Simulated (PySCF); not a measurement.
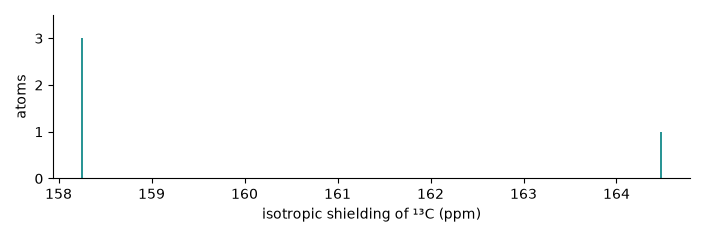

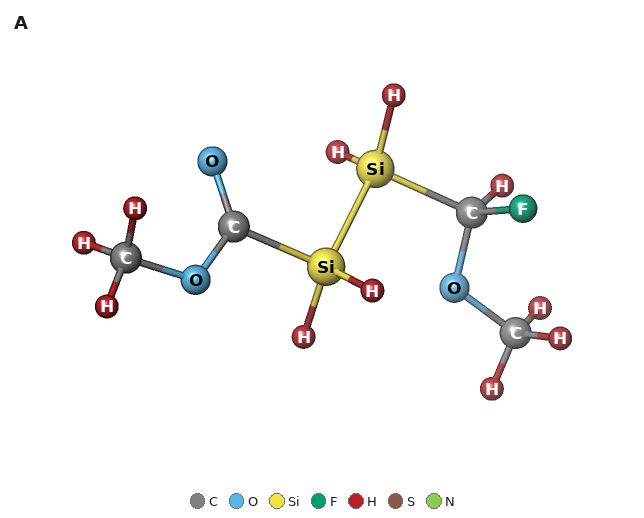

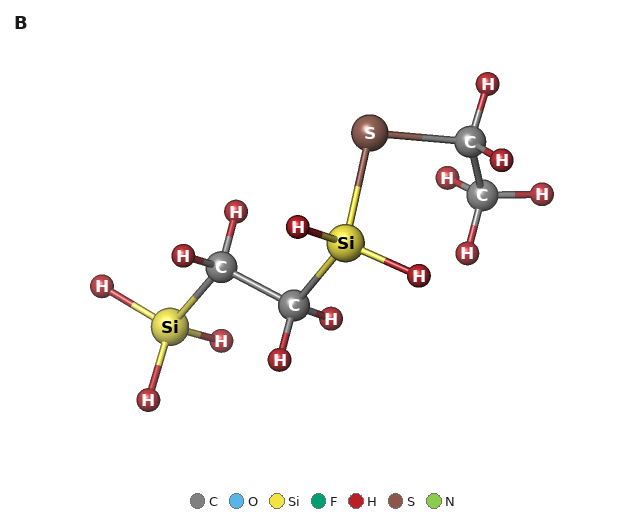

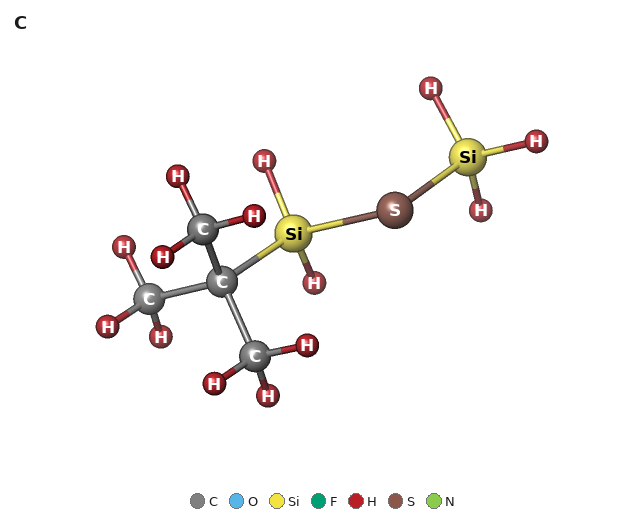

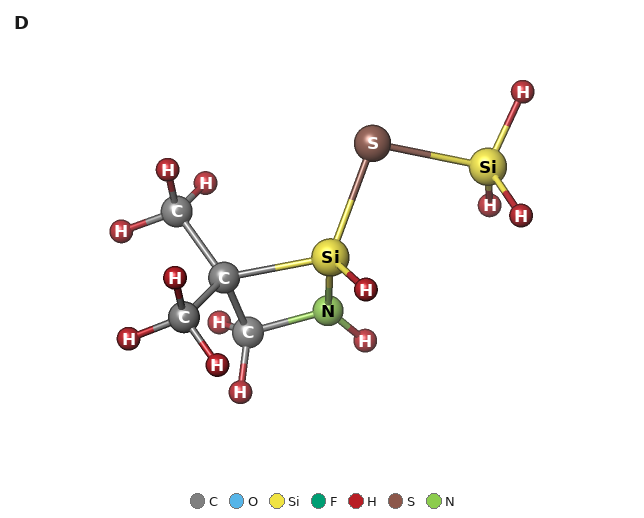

The sticks are computed shieldings of one of the molecules, for one fixed geometry (GFN2-xTB) with near-equal lines merged to their mean. Low shielding means a high chemical shift. Method: GIAO PBE0/pcSseg-1 NMR shielding, non-relativistic, gas phase (PySCF 2.14.0).

Match the spectrum to a structure.

C, `CC(C)(C)[SiH2]S[SiH3]`. Its 4 C atoms give lines at 158.3 (3 atoms), 164.5 ppm.

The geometry is semi-empirical. Around Si such bond lengths and angles can be off by a tenth of an ångström or more and by several degrees, and values that hang on the shape move with them.

Timing: 4 timed runs behind this (PBE0/pcSseg-1 NMR shielding; inputs of 21 atoms) took 66 s to 1.8 min of wall time each, on one thread of Arm Neoverse N1. The hosts were shared with other jobs.
